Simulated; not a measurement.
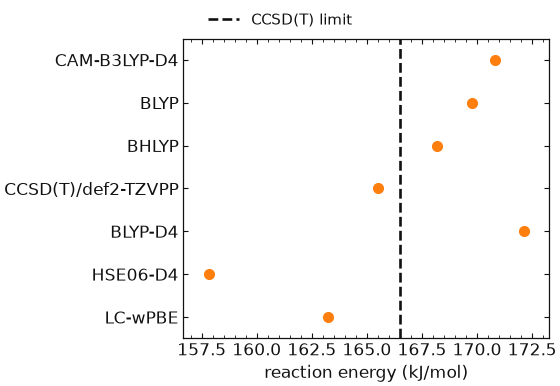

Electronic reaction energy of CH₄AlFOSe ([OH][Al]([F])[CH2][SeH]) + H₂ ([H][H]) → CH₅AlOSe ([OH][AlH][CH2][SeH]) + HF (F) (SMILES in brackets) at several levels (functionals in def2-TZVPP unless a basis is named), isolated molecules at PBE0-D4 triple-zeta geometries, minima by their frequencies, no zero-point or thermal terms. The line is frozen-core CCSD(T) at the basis limit (MP2 extrapolated from triple and quadruple zeta, plus CCSD(T) less MP2 in a smaller set). No dispersion term is added to BLYP, BHLYP and LC-wPBE. The distance of CCSD(T)/def2-TZVPP to the limit includes basis error.

What range do the values span, the line included?

Answer. From 157.8 kJ/mol (HSE06-D4) to 172.1 kJ/mol (BLYP-D4).

Give the values.

Answer.
| level | kJ/mol | less CCSD(T) limit |
| --- | --- | --- |
| CAM-B3LYP-D4 | 170.8 | 4.3 |
| BLYP | 169.8 | 3.3 |
| BHLYP | 168.2 | 1.7 |
| CCSD(T)/def2-TZVPP | 165.5 | −1.0 |
| BLYP-D4 | 172.1 | 5.6 |
| HSE06-D4 | 157.8 | −8.7 |
| LC-wPBE | 163.2 | −3.2 |
| CCSD(T) limit | 166.5 | 0.0 |

Note: no scalar relativity up to krypton; outer-core shells are correlated without core-valence functions, which makes the correlated values less sure; one conformer of each flexible molecule.
